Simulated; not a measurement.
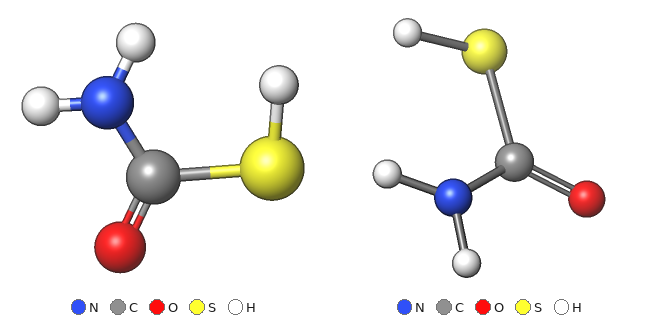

The same structure drawn twice, from different directions.

The computed structure is the end point of a PBE0-D4/def2-TZVP optimisation.

Question: Which formula does it have?

Answer: CH₃NOS, 7 atoms: 1 carbon, 3 hydrogen, 1 nitrogen, 1 oxygen and 1 sulfur.

Question: Describe its rings.

Answer: It has no ring.

Question: How many bonds of each kind are drawn?

Answer: 2 N–H, 1 C–N, 1 C–O, 1 C–S, 1 S–H.

Question: Give a SMILES string for it.

Answer: NC(=O)S

Question: Name functional groups in it.

Answer: Among them: amide.

More results for the same structure follow; atom numbers are the same in all pictures, views and colours differ.

## Levels of theory compared

Program: an electronic-structure code.

At this fixed geometry, give vertical IP (eV), HOMO–LUMO gap (eV), dipole (D) at these levels: B3LYP-D4/def2-TZVPP; PBE-D4/def2-TZVPP; r2SCAN-D4/def2-TZVPP; ωB97M-V/def2-TZVPP.

```tsv
level	vertical IP (eV)	HOMO–LUMO gap (eV)	dipole (D)
B3LYP-D4/def2-TZVPP	10.12	7.12	4.30
PBE-D4/def2-TZVPP	9.83	5.40	4.19
r2SCAN-D4/def2-TZVPP	9.95	6.08	4.32
ωB97M-V/def2-TZVPP	10.25	11.65	4.31
```

## Charges

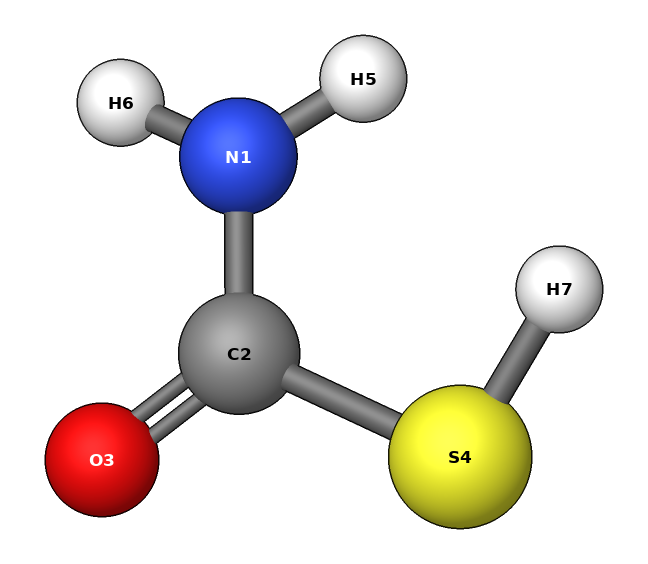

The questions are on Mulliken charges. Level of theory: RKS PBE0-D4/def2-TZVP.

List the Mulliken charges.

```json
{"atom": "N1", "value (e)": "−0.44"}
{"atom": "C2", "value (e)": "0.28"}
{"atom": "O3", "value (e)": "−0.33"}
{"atom": "S4", "value (e)": "−0.16"}
{"atom": "H5", "value (e)": "0.25"}
{"atom": "H6", "value (e)": "0.26"}
{"atom": "H7", "value (e)": "0.14"}
```

## Thermal motion

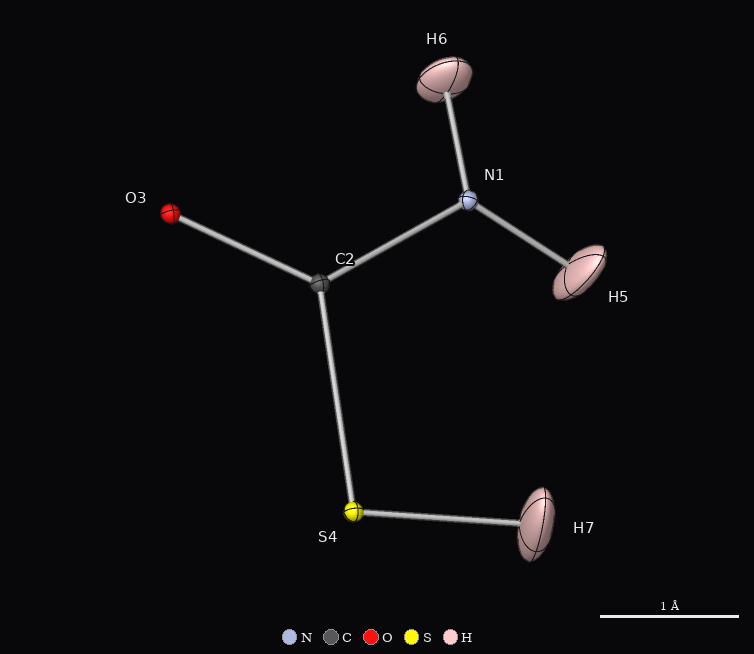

Displacement ellipsoids at the 50 % level, from the internal vibrations of the free molecule (harmonic, no overall translation or rotation; no half-axis is drawn under 0.075 Å). Vibrations computed with RKS PBE0-D4/def2-TZVP. Temperature: 100 K.

Question: Which atom moves most?

Answer: H7, with U_eq = 0.0351 Å².

Question: Does H7 move more along its bond or across it?

Answer: Across it: the root-mean-square amplitude is 0.079 Å along the bond and up to 0.281 Å across, since bending and torsion are softer than stretching.

List U_eq and the three principal root-mean-square amplitudes for each kind of atom.

| atom | U_eq (Å²) | rms amplitudes (Å) |
| --- | --- | --- |
| N1 | 0.0010 | 0.026, 0.031, 0.039 |
| C2 | 0.0013 | 0.033, 0.035, 0.042 |
| O3 | 0.00082 | 0.016, 0.028, 0.038 |
| S4 | 0.00033 | 0.011, 0.016, 0.025 |
| H5 | 0.0252 | 0.071, 0.129, 0.232 |
| H6 | 0.0182 | 0.075, 0.125, 0.183 |
| H7 | 0.0351 | 0.079, 0.141, 0.281 |

Mulliken values depend strongly on the basis set and can even reverse the polarity of a bond.

Run times: 10 timed runs behind this (inputs of 7 atoms) took 1.8 to 62 s of wall time each (median 16 s), on 2 threads of Arm Neoverse V2. Of these: PBE-D4/def2-TZVPP single point, 1.8 s; r2SCAN-D4/def2-TZVPP single point, 3.5 s; PBE-D4/def2-TZVPP, 12 s; PBE0-D4/def2-TZVP relaxation, 20 s; B3LYP-D4/def2-TZVPP, 22 s; PBE0-D4/def2-TZVP vibrational analysis, 62 s. Launch command: `dft run in.yaml --threads 2 --pin off --events-out ev --progress --plain --max-ram 4352MiB`. The times give a sense of scale, and aren't a controlled comparison. The hosts were shared, and the program was a development build.
